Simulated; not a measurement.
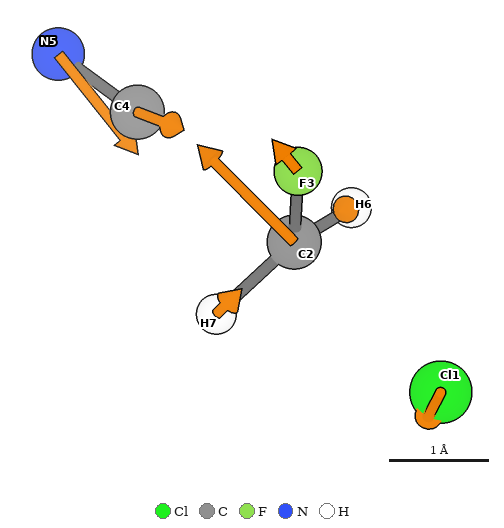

A saddle-point search of C₂H₂ClFN (charge −1). The starting structure is drawn; orange arrows show the displacements, 50 times their true length. The two geometries are superimposed by the best rigid fit.

A ball-and-stick model, seen from a free direction.

The reaction that was planned forms C2–C4 and breaks Cl1–C2 (atoms numbered from 1 in input order).

Computed with RKS PBE0-D4/def2-TZVPD.

Question: What happened in the run?

Answer: The largest move after the best rigid fit is that of C2, 0.029 Å. By element the largest moves are C 0.029 Å, N 0.026 Å, Cl 0.018 Å, F 0.009 Å, H 0.009 Å. Among the contacts that change: C2–C4 2.295 → 2.253 Å, C2–H6 1.081 → 1.072 Å, C4–N5 1.170 → 1.164 Å. The search converged after 9 steps with a largest force component of 0.0067 eV/Å and a curvature of −10.67 eV/Å² along the mode that it followed.

Cost: the run behind this (7 atoms in its input) took 94 s of wall time on 4 threads (processor not recorded). The program was a development build.
